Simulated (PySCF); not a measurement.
## Run report: Si3PH9O2, NMR shielding calculation

System: Si3PH9O2.
Method: GIAO PBE0/pcSseg-1 NMR shielding, non-relativistic, gas phase (PySCF 2.14.0).

The geometry comes from this level: GFN2-xTB, NEB image 0 of 0 to 8. It belongs to a series of runs on one base structure; here: NEB image 0 of 0 to 8. Figures and captions count atoms from 1; the log counts them from 0 in places.

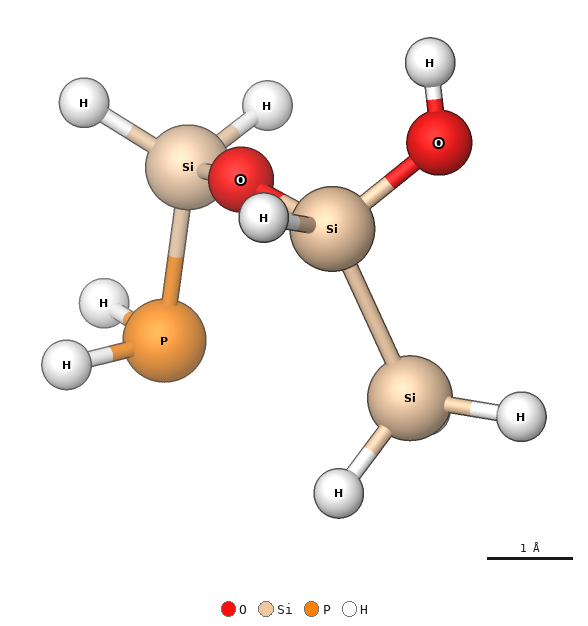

**Figure 1.** The structure (ball-and-stick view, seen at a tilt).

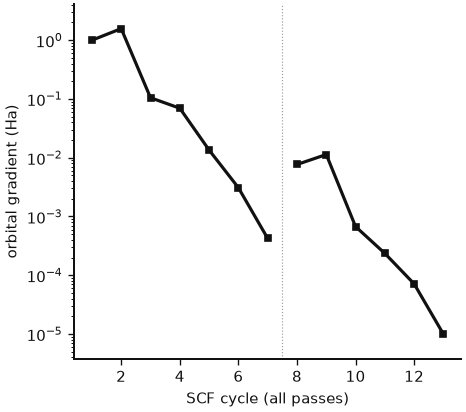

**Figure 2.** Convergence of the self-consistent field: orbital gradient against the SCF cycle. The dotted line marks the change from a coarse to the final integration grid. The first 7 cycles use a coarse grid, the final grid takes over at cycle 8, and the field converges after 13 cycles in all.

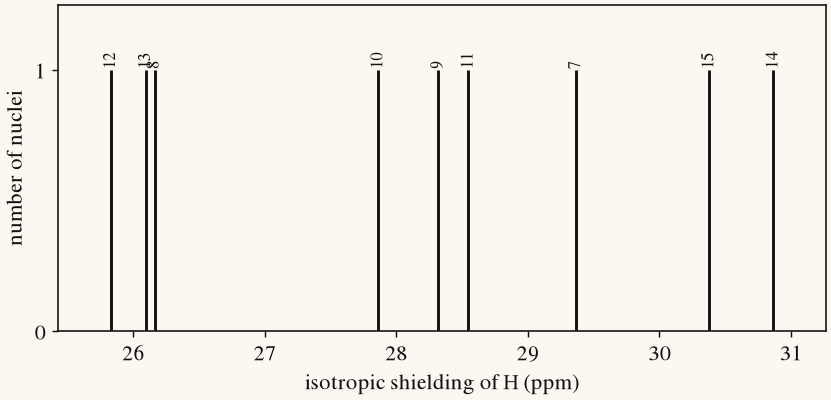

**Figure 3.** Isotropic shieldings of the hydrogen nuclei in this fixed geometry, labelled by atom number; shielding grows to the right, so chemical shift grows to the left. The least shielded is H12 (25.8 ppm), the most shielded H14 (30.9 ppm).

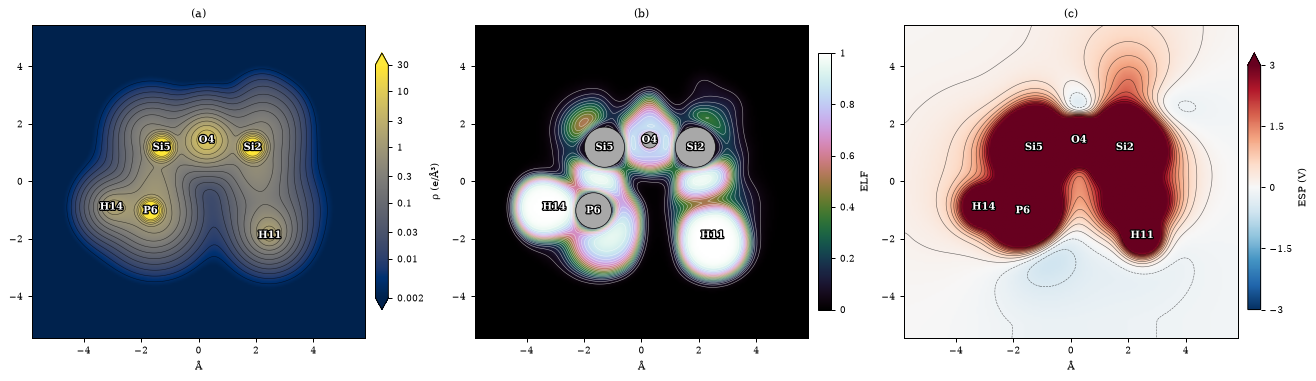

**Figure 4.** (a) electron density; (b) ELF; (c) molecular electrostatic potential on the plane of atoms Si5, P6 and H14. Grey discs, where drawn, cover atomic cores. Si–O (1.61 Å): ρ at the midpoint is about 1.2 e/Å³; the ELF peaks at about 0.85 between the atoms (a polar covalent bond). Si–P (2.24 Å): ρ at the midpoint is about 0.77 e/Å³; the ELF peaks at about 0.95 between the atoms, which marks a covalent bond. P–H (1.38 Å): ρ at the midpoint is about 1.1 e/Å³; the ELF climbs to about 1 towards the hydrogen, as it does in any bond to H.

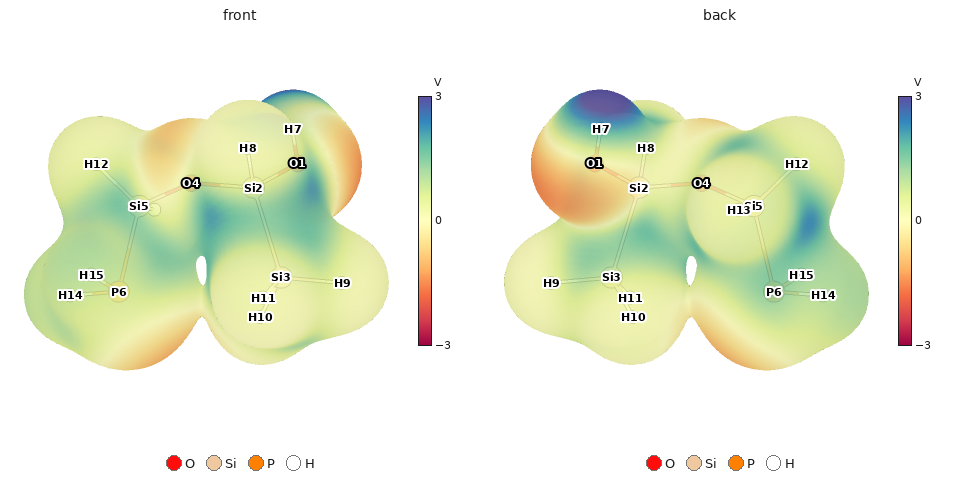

**Figure 5.** The molecular electrostatic potential painted on the density surface at 0.004 e/bohr³, seen at a tilt and from behind; red is negative and blue positive. A positive charge is drawn to the negative regions and a negative charge to the positive ones. Its dipole moment is 1.88 D.

These pictures come from the run below.

## Input file
```
{"job": {"kind": "nmr", "xc": "PBE0", "basis": "pcSseg-1", "pop": false}, "charge": 0, "multiplicity": 1}
O     -1.988200    -1.907500    -0.351400
Si    -1.326900    -0.625100     0.397300
Si    -1.891700     1.159800    -0.926200
O      0.296200    -0.858200     0.488800
Si     1.806300    -0.738000    -0.055000
P      2.176300     1.381900    -0.675400
H     -1.773400    -2.807300    -0.114200
H     -1.644800    -0.668200     1.828800
H     -3.245100     1.023800    -1.478200
H     -0.992300     1.378700    -2.067200
H     -1.892300     2.407500    -0.149600
H      2.610100    -1.217800     1.069600
H      1.964000    -1.591200    -1.235700
H      3.534000     1.203400    -0.867600
H      2.363400     1.866300     0.608500
```

The first line tells a small driver script what to run in PySCF; the rest is the geometry in Å.

Launched with:
```bash
OMP_NUM_THREADS=1 python <driver script> task.json out
```

## Log
```
coarse grid: 14248 points
cycle   1  E = -1364.8517417023  dE =  5.014e-01  |g| = 9.977e-01  |ddm| = 3.524e+00
cycle   2  E = -1364.5701693413  dE =  2.816e-01  |g| = 1.572e+00  |ddm| = 2.183e+00
cycle   3  E = -1365.0229883253  dE = -4.528e-01  |g| = 1.048e-01  |ddm| = 1.581e+00
cycle   4  E = -1365.0244818820  dE = -1.494e-03  |g| = 6.951e-02  |ddm| = 1.570e-01
cycle   5  E = -1365.0253554808  dE = -8.736e-04  |g| = 1.350e-02  |ddm| = 6.231e-02
cycle   6  E = -1365.0253886783  dE = -3.320e-05  |g| = 3.085e-03  |ddm| = 1.599e-02
cycle   7  E = -1365.0253909791  dE = -2.301e-06  |g| = 4.233e-04  |ddm| = 4.815e-03
final grid: 118472 points
cycle   8  E = -1365.0783358618  dE = -1.419e-05  |g| = 7.669e-03  |ddm| = 1.738e-02
cycle   9  E = -1365.0783238240  dE =  1.204e-05  |g| = 1.133e-02  |ddm| = 1.343e-02
cycle  10  E = -1365.0783452707  dE = -2.145e-05  |g| = 6.727e-04  |ddm| = 8.307e-03
cycle  11  E = -1365.0783453556  dE = -8.488e-08  |g| = 2.353e-04  |ddm| = 8.977e-04
cycle  12  E = -1365.0783453649  dE = -9.334e-09  |g| = 7.121e-05  |ddm| = 2.184e-04
cycle  13  E = -1365.0783453658  dE = -9.113e-10  |g| = 9.926e-06  |ddm| = 7.814e-05
converged SCF energy = -1365.0783453658

GIAO shielding tensors (ppm)
atom      isotropic    diamagn.    paramagn.     s11        s22        s33       span
  0 O      270.609     387.252    -116.644    225.403    270.684    315.739     90.336
  1 Si     362.780     879.215    -516.435    335.729    358.329    394.281     58.552
  2 Si     470.703     881.285    -410.583    455.459    476.075    480.573     25.114
  3 O      264.977     402.227    -137.250    189.088    262.312    343.530    154.441
  4 Si     371.350     880.817    -509.468    311.358    368.929    433.761    122.403
  5 P      606.945     968.982    -362.037    536.965    617.113    666.758    129.793
  6 H       29.367      30.770      -1.403     21.415     24.664     42.020     20.605
  7 H       26.161      29.578      -3.417     22.496     24.146     31.840      9.344
  8 H       28.318      28.809      -0.491     24.643     26.045     34.266      9.623
  9 H       27.862      30.387      -2.524     23.975     27.524     32.087      8.112
 10 H       28.548      29.998      -1.450     25.373     26.746     33.525      8.152
 11 H       25.829      29.412      -3.583     21.470     24.894     31.125      9.655
 12 H       26.095      30.029      -3.934     22.182     25.146     30.957      8.775
 13 H       30.867      29.509       1.358     25.919     26.713     39.968     14.049
 14 H       30.378      31.322      -0.944     25.539     27.566     38.029     12.490
```

## Summary

- outcome: converged
- total energy: −1365.078345 hartree
- HOMO: −7.50 eV
- LUMO: −0.35 eV
- dipole moment: 1.88 D
- isotropic shielding, O: 265.0 to 270.6 ppm
- isotropic shielding, Si: 362.8 to 470.7 ppm
- isotropic shielding, P: 606.9 ppm
- isotropic shielding, H: 25.8 to 30.9 ppm
- hardware: 1 CPU thread, shared host
- wall time: 48 s
- peak memory: 0.81 GiB

Hardware: one thread of Intel Xeon at 2.7 GHz. The machine was shared with other jobs.
